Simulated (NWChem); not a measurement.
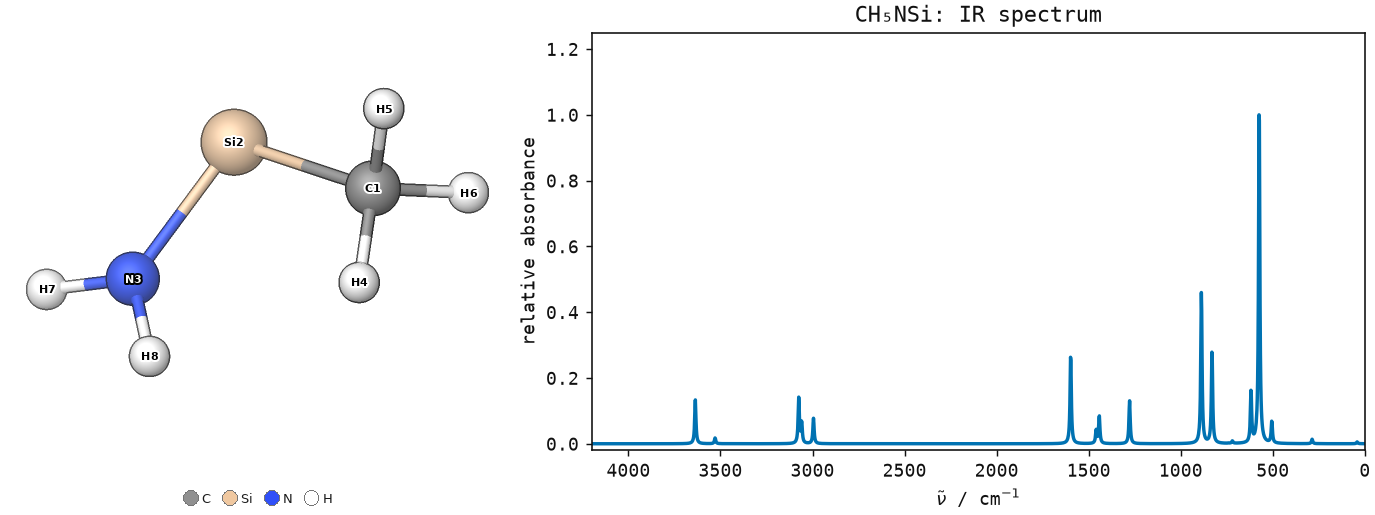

Infrared spectrum of CH₅NSi, SMILES C[Si]N. Unscaled harmonic wavenumbers and double-harmonic intensities, B3LYP/6-311G(d,p) with NWChem, at a geometry relaxed at this level, isolated molecule. Lorentzian lines of 8 cm⁻¹ full width. Close modes add up in the curve.

> Which lines are the most intense?

574.0 cm⁻¹ (201.5 km/mol), 887.8 cm⁻¹ (89.0 km/mol) and 830.2 cm⁻¹ (54.5 km/mol).

> Which is the highest mode?

3636.7 cm⁻¹ (25.7 km/mol).

> List the modes.

| cm⁻¹ | km/mol |
| --- | --- |
| 41.5 | 1.1 |
| 286.4 | 2.6 |
| 505.4 | 12.9 |
| 574.0 | 201.5 |
| 618.3 | 30.1 |
| 719.4 | 1.4 |
| 740.0 | 0.1 |
| 830.2 | 54.5 |
| 887.8 | 89.0 |
| 1277.9 | 25.1 |
| 1442.6 | 16.2 |
| 1459.4 | 7.6 |
| 1597.8 | 52.6 |
| 2994.9 | 14.8 |
| 3059.0 | 12.0 |
| 3074.8 | 26.6 |
| 3529.1 | 3.4 |
| 3636.7 | 25.7 |

Known limits of this run: closed-shell singlet; other spin states weren't compared here.

Cost: the NWChem run behind this (8 atoms in its input) needed 6.3 min on one thread of Intel Xeon Platinum 8581C (Emerald Rapids). Command: `nwchem work.nw > work.out`. The host was shared, so the time is rough.
